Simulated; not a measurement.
MgGe8: single-point calculation

The run: single-point calculation of MgGe8 (slab, 9 atoms in the cell). Method and program: DFT PBE+D3(BJ), scalar-relativistic, plane waves, PAW, PAW set soft_1, no spin polarisation.

Figures and captions count atoms from 1; the log counts them from 0 in places.

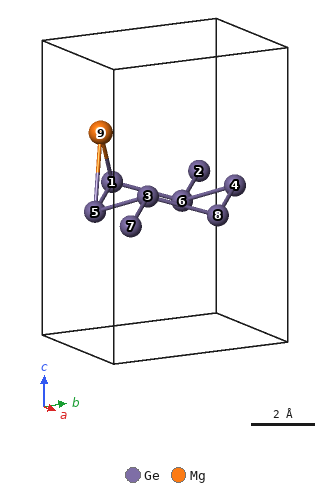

Figure 1. The input geometry (ball-and-stick view of the cell of the calculation, with the vacuum cut short, seen slightly off an axis; atoms are numbered from 1 in the order of the input). An atom can appear more than once, as a periodic image. Near neighbours in the periodic cell (some may lie outside the picture): Ge has 3 Ge at 2.42 Å and 1 Mg at 2.34 to 2.56 Å; Ge has 3 Ge at 2.42 Å; Mg has 2 Ge at 2.34 to 2.56 Å.

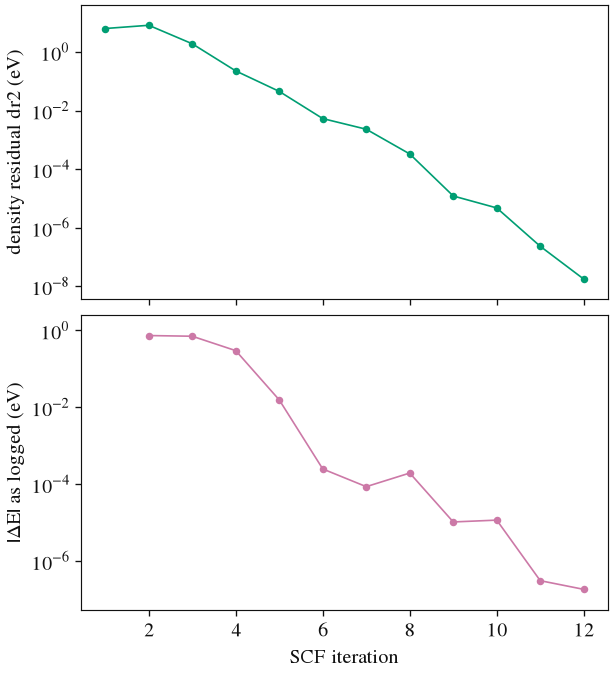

Figure 2. Convergence of the self-consistent field: density residual dr2 and size of the energy change against the SCF iteration. The residual falls almost steadily, with no more than small rises.

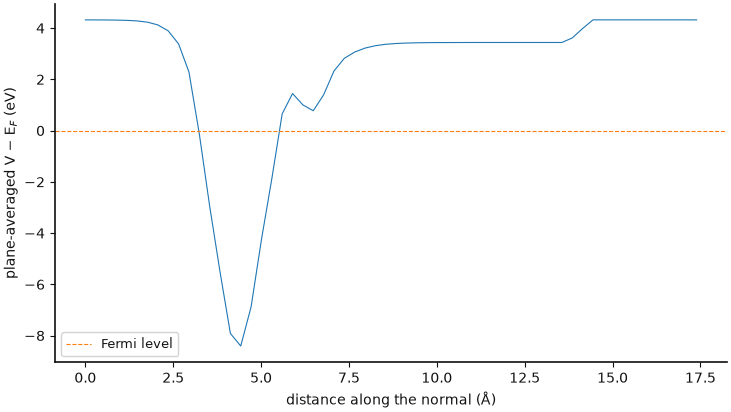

Figure 3. Plane average of the electrostatic potential energy of an electron across the cell, from the Fermi level. The vacuum level lies 3.44 eV above the Fermi level on the upper side and 4.32 eV on the lower.

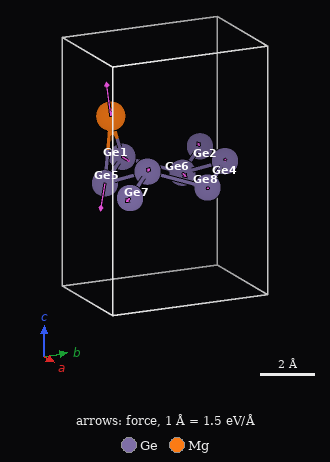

Figure 4. Forces on the atoms as pink arrows (ball-and-stick view of the cell of the calculation, with the vacuum cut short, seen slightly off an axis; atoms are numbered from 1 in the order of the input). The largest act on Mg9 (2.38 eV/Å); Ge1 (2.07 eV/Å); Ge5 (1.86 eV/Å). The geometry is not a stationary point of this energy.

The input and output of the run follow.

### Input file
```yaml
crystal:
  lattice:
    - [8.0453790659, 0.0, 0.0]
    - [-4.0226895329, 6.9675026541, 0.0]
    - [0.0, 0.0, 17.6842610315]
  atoms:
    - { symbol: Ge, position: [0.1666666667, 0.3333333333, 0.2648830518] }
    - { symbol: Ge, position: [0.1666666667, 0.8333333333, 0.2648830518] }
    - { symbol: Ge, position: [0.6666666667, 0.3333333333, 0.2648830518] }
    - { symbol: Ge, position: [0.6666666667, 0.8333333333, 0.2648830518] }
    - { symbol: Ge, position: [0.3333333333, 0.1666666667, 0.2261898302] }
    - { symbol: Ge, position: [0.3333333333, 0.6666666667, 0.2261898302] }
    - { symbol: Ge, position: [0.8333333333, 0.1666666667, 0.2261898302] }
    - { symbol: Ge, position: [0.8333333333, 0.6666666667, 0.2261898302] }
    - { symbol: Mg, position: [0.2777777778, 0.2222222222, 0.3644065771] }
basis:
  ecutwfc: 420
kpoints:
  mp_grid: { grid: [6, 6, 1] }
hamiltonian:
  xc: pbe
  pseudopotentials: { kind: paw, paw: { folder: soft_1 } }
  dispersion: d3bj
scf:
  occupations: { method: gaussian, width: 0.1 }
output:
  forces: true
  eigenvalues: true
efield:
  axis: 3
  dipole_correction: true
  ramp_width: 0.04
```

Run as:
```bash
dft run input.yaml --threads 2 --pin off --max-ram 6144MiB --backend cpu --events-out ev --progress --plain --runs-dir out
```

### Output
```
Engine: dft, aarch64-unknown-linux-gnu
Pseudopotentials: kind: paw
Pseudopotential: Ge, paw, valence charge 14, recommended cutoff 420 eV (normal), [file]
Pseudopotential: Mg, paw, valence charge 10, recommended cutoff 420 eV (normal), [file]
Functional definition: PBE
  parameter kappa = 0.804
  parameter beta = 0.06672455060314922
  exchange = pbe_x(kappa = kappa, mu = beta*pi^2/3)
  correlation = pbe_c(beta = beta)
Crystal: 9 atoms, lattice volume = 991.312 Å³
Basis set: ecut = 420 eV, 19469 PW (Γ), exchange–correlation on 108×108×240 points (8 copies of the dense FFT grid, shifted against one another)
Bands: 74, of which v1, the nominal top of the filled ones, is band 61 counted from 1 (60 counted from 0)
Symmetry: 2 space group operations
Space group: Cm (ITA 8), of the structure as read, at distance tolerance 1.0e-4 Å
k-points: 13 of 36 (time reversal used)
Non-local potential: Ge, projectors of the file, l = 0: 2, l = 1: 2, l = 2: 3, l = 3: 1
Non-local potential: Mg, projectors of the file, l = 0: 3, l = 1: 2, l = 2: 1
PAW form: soft (Blöchl's): semilocal exchange-correlation on the pseudo side does not see the compensation charge
PAW one-centre angular grid: Ge, 590 points (default); XC on 64 Gauss nodes
PAW one-centre angular grid: Mg, 110 points (default); XC on 64 Gauss nodes
Initial density: superposition of atomic densities (neutral atoms: chi_scale 0, normalization atom)
Initial wavefunctions: pseudopotential atomic-orbital guess
Functional: x = pbe(κ = 0.804, μ = 0.2195149727645171), c = pbe(β = 0.06672455060314922)
SCF iter   1: F=—  HF=-36281.266062 eV  |F-HF|=—  |Δ(HF+E_count)|=         —  Δρ=1.54e-2  dr2=6.31e0  ethr=3.10e-3  p=0.000 e·Å  D=1.06e-6 V/Å  ΔV_dip=-0.00 eV  dr2_dipole=5.18e-1  V_vac-E_F(+/−)=5.18/5.18 eV  ⟨swp⟩=8.3  Hψ=4046  notcnv=0  defer=3
efield: sawtooth ramp at fractional position 0.7753 (placed from the atoms, in the widest stretch of the axis that holds none; the zero of the levels goes with the place), width 0.0400; the density the first Hamiltonian is built on has a dipole p = 0.000 e·Å; the dipole correction subtracts the counter field D = 1.06e-6 V/Å, which shifts the + side's vacuum level by -0.00 eV against the − side's; the planar-averaged density in the ramp window peaks in size at 5.0e-7 e/Å³
preconditioner: auto → LDOS  [metal: Δε(μ)=0.069 eV  Ē_g=8.022 eV  σ=0.100 eV  W_gap=0.37  n_scr=124 (ndim 8)  ℏωp=6.9 eV  f_vac=0.694  D(μ)=4.05/eV (n_scr^D=4)  β→1.0]
SCF iter   2: F=—  HF=-36280.527163 eV  |F-HF|=—  |Δ(HF+E_count)|=   7.39e-1  Δρ=1.04e-2  dr2=8.13e0  ethr=3.10e-3  p=0.808 e·Å  D=1.48e-1 V/Å  ΔV_dip=-2.61 eV  dr2_dipole=1.94e0  V_vac-E_F(+/−)=2.49/5.09 eV  ⟨swp⟩=4.8  Hψ=2177  notcnv=0  defer=69
preconditioner: auto → Resta (q_TF=auto, 1.924 Å⁻¹)  ε∞=1.9  [insulator: Δε(μ)=0.272 eV  Ē_g=7.199 eV  σ=0.100 eV  W_gap=0.94  n_scr=124 (ndim 8)  ℏωp=6.9 eV  f_vac=0.712  D(μ)=0.29/eV (n_scr^D=0)  ε∞_Penn≈1.9  vacuum switching on, ρ_ref=3.8e-3 e/Å³  β→0.5]
SCF iter   3: F=—  HF=-36279.817681 eV  |F-HF|=—  |Δ(HF+E_count)|=   7.09e-1  Δρ=5.56e-3  dr2=1.90e0  ethr=3.10e-3  p=0.051 e·Å  D=9.24e-3 V/Å  ΔV_dip=-0.16 eV  dr2_dipole=3.95e-1  V_vac-E_F(+/−)=4.16/4.33 eV  ⟨swp⟩=3.2  Hψ=2274  notcnv=0  defer=85
SCF iter   4: F=—  HF=-36279.518538 eV  |F-HF|=—  |Δ(HF+E_count)|=   2.99e-1  Δρ=2.37e-3  dr2=2.25e-1  ethr=1.56e-3  p=0.226 e·Å  D=4.13e-2 V/Å  ΔV_dip=-0.73 eV  dr2_dipole=3.55e-2  V_vac-E_F(+/−)=3.69/4.42 eV  ⟨swp⟩=3.1  Hψ=1234  notcnv=0  defer=80
SCF iter   5: F=—  HF=-36279.502893 eV  |F-HF|=—  |Δ(HF+E_count)|=   1.56e-2  Δρ=1.07e-3  dr2=4.50e-2  ethr=1.84e-4  p=0.295 e·Å  D=5.39e-2 V/Å  ΔV_dip=-0.95 eV  dr2_dipole=5.84e-3  V_vac-E_F(+/−)=3.44/4.40 eV  ⟨swp⟩=2.0  Hψ=1054  notcnv=0  defer=80
SCF iter   6: F=—  HF=-36279.502644 eV  |F-HF|=—  |Δ(HF+E_count)|=   2.49e-4  Δρ=4.22e-4  dr2=5.31e-3  ethr=3.69e-5  p=0.284 e·Å  D=5.19e-2 V/Å  ΔV_dip=-0.92 eV  dr2_dipole=5.25e-4  V_vac-E_F(+/−)=3.45/4.36 eV  ⟨swp⟩=2.1  Hψ=1033  notcnv=0  defer=79
SCF iter   7: F=—  HF=-36279.502730 eV  |F-HF|=—  |Δ(HF+E_count)|=   8.62e-5  Δρ=1.93e-4  dr2=2.30e-3  ethr=4.36e-6  p=0.269 e·Å  D=4.91e-2 V/Å  ΔV_dip=-0.87 eV  dr2_dipole=3.90e-4  V_vac-E_F(+/−)=3.46/4.33 eV  ⟨swp⟩=2.0  Hψ=1098  notcnv=0  defer=79
SCF iter   8: F=—  HF=-36279.502535 eV  |F-HF|=—  |Δ(HF+E_count)|=   1.95e-4  Δρ=8.42e-5  dr2=3.29e-4  ethr=1.88e-6  p=0.273 e·Å  D=4.98e-2 V/Å  ΔV_dip=-0.88 eV  dr2_dipole=4.21e-5  V_vac-E_F(+/−)=3.45/4.33 eV  ⟨swp⟩=1.9  Hψ=905  notcnv=0  defer=79
SCF iter   9: F=—  HF=-36279.502524 eV  |F-HF|=—  |Δ(HF+E_count)|=   1.04e-5  Δρ=2.24e-5  dr2=1.21e-5  ethr=2.70e-7  p=0.274 e·Å  D=5.00e-2 V/Å  ΔV_dip=-0.88 eV  dr2_dipole=2.43e-7  V_vac-E_F(+/−)=3.44/4.32 eV  ⟨swp⟩=2.0  Hψ=990  notcnv=0  defer=79
SCF iter  10: F=—  HF=-36279.502513 eV  |F-HF|=—  |Δ(HF+E_count)|=   1.16e-5  Δρ=1.05e-5  dr2=4.73e-6  ethr=9.91e-9  p=0.274 e·Å  D=5.00e-2 V/Å  ΔV_dip=-0.88 eV  dr2_dipole=6.73e-7  V_vac-E_F(+/−)=3.44/4.32 eV  ⟨swp⟩=2.0  Hψ=1706  notcnv=0  defer=79
SCF iter  11: F=—  HF=-36279.502513 eV  |F-HF|=—  |Δ(HF+E_count)|=   3.08e-7  Δρ=3.22e-6  dr2=2.32e-7  ethr=3.88e-9  p=0.273 e·Å  D=4.99e-2 V/Å  ΔV_dip=-0.88 eV  dr2_dipole=2.41e-10  V_vac-E_F(+/−)=3.44/4.32 eV  ⟨swp⟩=2.0  Hψ=1010  notcnv=0  defer=79
SCF iter  12: F=-36279.502513 eV  HF=-36279.502513 eV  |F-HF|=9.05e-9  |Δ(HF+E_count)|=   1.83e-7  Δρ=1.12e-6  dr2=1.76e-8  ethr=8.20e-11  p=0.273 e·Å  D=4.99e-2 V/Å  ΔV_dip=-0.88 eV  dr2_dipole=1.81e-10  V_vac-E_F(+/−)=3.44/4.32 eV  ⟨swp⟩=17.5  Hψ=5398  notcnv=0
SCF 1 converged in 12 iterations: F = -36279.502513 eV  dr2 = 1.76e-8
  greatest PAW one-centre occupation: 1.000 electrons in one spin orbital (limit 2), on the Mg atom at site 8 (counted from 0), in its partial waves of l = 0
SCF converged after 12 iterations
Free energy (F): -36279.502513 eV
Harris-Foulkes:  -36279.502513 eV  (|F-HF|=9.05e-9)
Internal energy: -36279.469012 eV  (E = F + TS)
E sigma→0 (E₀):  -36279.485763 eV
Entropy (-TS):   -0.033501 eV (-3.722 meV/atom)
Fermi energy:    -1.373827 eV
Dipole field:    D = 0.049899 V/Å  (p = 0.273362 e·Å, saw-weighted, corrected)
Work function:   Φ+ = 3.4393 eV   Φ− = 4.3217 eV
Levels:          The Fermi level and band energies are counted from a zero that moves with the ramp; work functions are not
--- Per-component energies (eV) ---
  E_band       = -2725.723854
  E_kinetic    = 805.438015
  E_local      = -71011.390009  (includes V_loc(G=0)·N_el)
  E_nonlocal   = 1926.380099
  E_hartree    = 34224.126156
  E_xc         = -595.251651
  E_vxc        = -547.903780  (∫ρ·V_xc dr)
  E_paw        = -16393.688220  (= ΣΔE_a)
  E_vpaw       = -2350.822001  (= ΣTr[D̂ρ^β])
  E_aug_tail   = -0.000034  (compensation charges beyond the density's cutoff)
  E_efield     = 0.006820  (sawtooth field / dipole correction)
  E_vefield    = 4.321822  (∫n·V_field dr)
  E_ewald      = 14766.290644
  E_disp       = -1.380833  (pairwise vdW)
  E_smearing   = -0.033501  (= −TS)
  E_closure    = 0.000000  (closes the sum)
  Σ components = -36279.502513   (vs F -36279.502513, Δ=0.00e0)
--- Forces (eV/Å), atoms counted from 1 ---
  atom   1  Ge    -1.70278818     0.98310521    -0.63751819
  atom   2  Ge    -0.01675276    -0.18698259     0.29046765
  atom   3  Ge     0.15355529     0.10799961     0.29046765
  atom   4  Ge    -0.04341961     0.02506832     0.20689127
  atom   5  Ge     0.86453623    -0.49914022    -1.57072896
  atom   6  Ge     0.16839440     0.25315648    -0.30676242
  atom   7  Ge    -0.13504275    -0.27241207    -0.30676242
  atom   8  Ge    -0.12110908     0.06992236    -0.14752794
  atom   9  Mg     0.83263219    -0.48072042     2.18139576
  max |Σ_I F_I| component: 7.76e-5 eV/Å
--- Band table (eV; the first three rows and the last of 13) ---
  k-point 0: bands = ["-78.3894", "-45.1765", "-45.1616", "-45.1096", "-26.2208", "-26.2194", "-26.2000", "-26.1619", "-26.1516", "-26.1407", "-26.1228", "-26.1158", "-26.1077", "-26.0990", "-26.0902", "-26.0768", "-26.0691", "-26.0543", "-26.0415", "-26.0347", "-26.0300", "-26.0194", "-26.0147", "-26.0141", "-25.9954", "-25.9638", "-25.9587", "-25.9352", "-25.9252", "-25.9224", "-25.9142", "-25.9101", "-25.9022", "-25.8861", "-25.8693", "-25.8613", "-25.8552", "-25.8540", "-25.8389", "-25.8373", "-25.8226", "-25.7895", "-25.7669", "-25.7564", "-13.1131", "-11.1990", "-10.9633", "-10.8905", "-9.2242", "-9.1283", "-9.1247", "-5.6469", "-3.9245", "-3.7796", "-3.6691", "-3.4656", "-3.1665", "-2.8725", "-2.2011", "-2.1371", "-1.7490", "-1.5177", "-1.4352", "-1.0626", "-0.9157", "-0.2511", "-0.1862", "-0.0600", "1.0460", "1.8222", "1.9637", "2.1530", "2.3137", "2.4218"]
  k-point 1: bands = ["-78.3894", "-45.1765", "-45.1616", "-45.1096", "-26.2223", "-26.2202", "-26.1997", "-26.1663", "-26.1541", "-26.1396", "-26.1212", "-26.1126", "-26.1098", "-26.0986", "-26.0912", "-26.0731", "-26.0673", "-26.0505", "-26.0398", "-26.0348", "-26.0270", "-26.0195", "-26.0146", "-26.0122", "-25.9932", "-25.9633", "-25.9583", "-25.9344", "-25.9274", "-25.9243", "-25.9198", "-25.9133", "-25.9045", "-25.8852", "-25.8738", "-25.8631", "-25.8574", "-25.8534", "-25.8381", "-25.8342", "-25.8240", "-25.7898", "-25.7630", "-25.7540", "-13.0404", "-11.4192", "-11.0186", "-10.9865", "-9.1440", "-9.0280", "-8.6643", "-5.6569", "-4.2429", "-4.1528", "-3.8153", "-3.6423", "-3.1258", "-2.9548", "-2.8479", "-2.3387", "-1.5681", "-1.3262", "-1.1470", "-0.9704", "-0.3739", "-0.0444", "0.3164", "0.4173", "1.0085", "1.7928", "1.9081", "2.2090", "2.4101", "2.4548"]
  k-point 2: bands = ["-78.3894", "-45.1765", "-45.1616", "-45.1096", "-26.2253", "-26.2215", "-26.1993", "-26.1726", "-26.1577", "-26.1397", "-26.1189", "-26.1147", "-26.1052", "-26.0974", "-26.0925", "-26.0675", "-26.0637", "-26.0444", "-26.0366", "-26.0353", "-26.0206", "-26.0192", "-26.0129", "-26.0053", "-25.9875", "-25.9625", "-25.9572", "-25.9462", "-25.9322", "-25.9284", "-25.9243", "-25.9156", "-25.9058", "-25.8876", "-25.8803", "-25.8724", "-25.8593", "-25.8537", "-25.8364", "-25.8291", "-25.8222", "-25.7915", "-25.7566", "-25.7497", "-12.8305", "-11.9095", "-11.1145", "-11.0508", "-8.9372", "-8.8195", "-7.7334", "-5.8604", "-4.8160", "-4.7400", "-4.4612", "-3.6390", "-3.5024", "-3.0124", "-2.9357", "-2.6816", "-1.4110", "-1.0977", "-0.9424", "-0.5376", "-0.0254", "0.3934", "0.8378", "1.3792", "1.5460", "1.8836", "2.0954", "2.3652", "2.5128", "2.8809"]
  k-point 12: bands = ["-78.3894", "-45.1765", "-45.1616", "-45.1096", "-26.2276", "-26.2219", "-26.1998", "-26.1765", "-26.1586", "-26.1309", "-26.1163", "-26.1139", "-26.1066", "-26.1011", "-26.0954", "-26.0670", "-26.0563", "-26.0523", "-26.0420", "-26.0295", "-26.0251", "-26.0161", "-25.9977", "-25.9921", "-25.9858", "-25.9665", "-25.9632", "-25.9593", "-25.9332", "-25.9282", "-25.9253", "-25.9223", "-25.8995", "-25.8832", "-25.8747", "-25.8730", "-25.8689", "-25.8554", "-25.8369", "-25.8281", "-25.8228", "-25.7991", "-25.7527", "-25.7440", "-12.5721", "-12.2845", "-11.2280", "-11.0266", "-8.7446", "-8.6712", "-6.8548", "-6.6121", "-5.1066", "-5.0440", "-4.6969", "-3.8771", "-3.1952", "-3.0769", "-3.0319", "-2.7715", "-1.3363", "-1.0523", "-0.7955", "-0.0597", "0.0427", "0.3634", "0.8519", "1.2277", "1.9947", "2.3683", "2.6758", "2.7383", "2.9255", "3.0156"]
```

### Summary

| quantity | value |
| --- | --- |
| outcome | converged |
| electrons treated | 122 |
| free energy | −36279.5025 eV |
| work function, top face | 3.44 eV |
| work function, bottom face | 4.32 eV |
| Fermi energy | −1.374 eV |
| gap on the k-point mesh | none (metallic) |
| work function (upper face) | 3.44 eV |
| largest force (length of the vector) | 2.384 eV/Å |
| hardware | 2 threads of Arm Neoverse V2, 24 GiB of memory available, shared host |
| wall time | 38 s (CPU time 75 s) |
| peak memory | 1.5 GiB |
